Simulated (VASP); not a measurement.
Pt2S4N (slab)

```
Pt S N
1.0
     7.14000    0.00000    0.00000
    -3.57000    6.18342    0.00000
     0.00000    0.00000   13.90000
Pt S N
4 8 2
Direct
  0.00396 0.00538 0.16048
  0.00395 0.50529 0.16034
  0.50401 0.00536 0.16047
  0.50397 0.50535 0.16047
  0.33732 0.17200 0.24681
  0.17070 0.33861 0.07406
  0.33713 0.67195 0.24676
  0.17069 0.83879 0.07408
  0.83735 0.17213 0.24680
  0.67050 0.33861 0.07406
  0.83742 0.67194 0.24675
  0.67065 0.83869 0.07412
  0.50351 0.56157 0.49207
  0.42759 0.40312 0.52806
```

Not relaxed (largest force 1.8 eV/Å).

The calculation used VASP, VASP Kohn-Sham DFT of a periodic cell, PBEsol, VASP PAW PBE potentials, recommended.

Q: What will maps of the valence pseudo-density and electron localisation function show?

A: Pt–S (2.39 Å): the density is about 0.65 e/Å³ at the midpoint; the ELF peaks at about 0.90 in the valence shell of S, 0.8 Å from its nucleus, and is about 0.55 at the midpoint.

Q: Metal or insulator at this level of theory?

A: It is gapped, with a Kohn–Sham gap of 1.9 eV on the k-point mesh, an upper bound to the gap of this method.

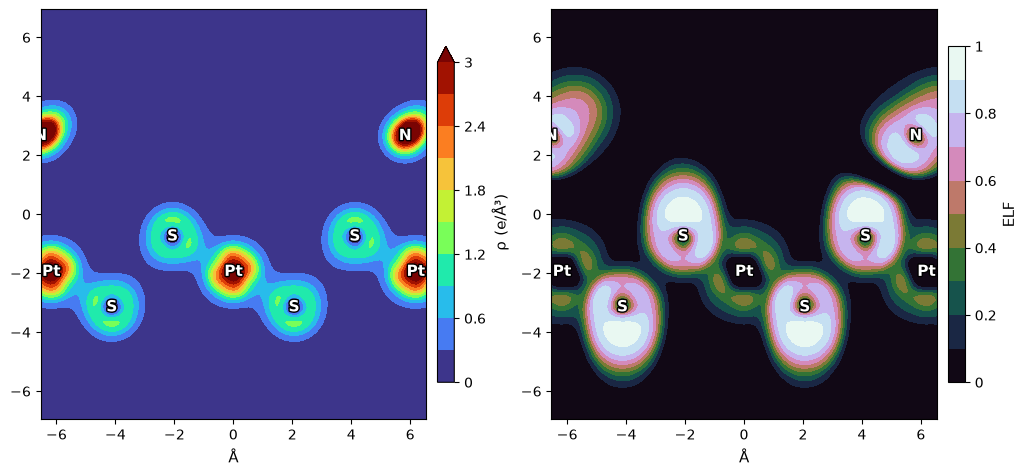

Computed valence pseudo-density and electron localisation function on the (110) plane of the calculation cell, a cut from vacuum to vacuum, in this order. Atoms just off the plane (N, 0.6 Å away) can leave unmarked features too.

The density is the valence pseudo-density of a PAW calculation; it isn't the true density close to the nuclei.

Timing: the PBEsol single point behind this (14 atoms in its input) took 9.1 min on one MPI rank of AMD EPYC 7R43 (Zen 3). Launch command: `mpirun -np 1 vasp_std > vasp.out`. The host was shared, so the time is rough.
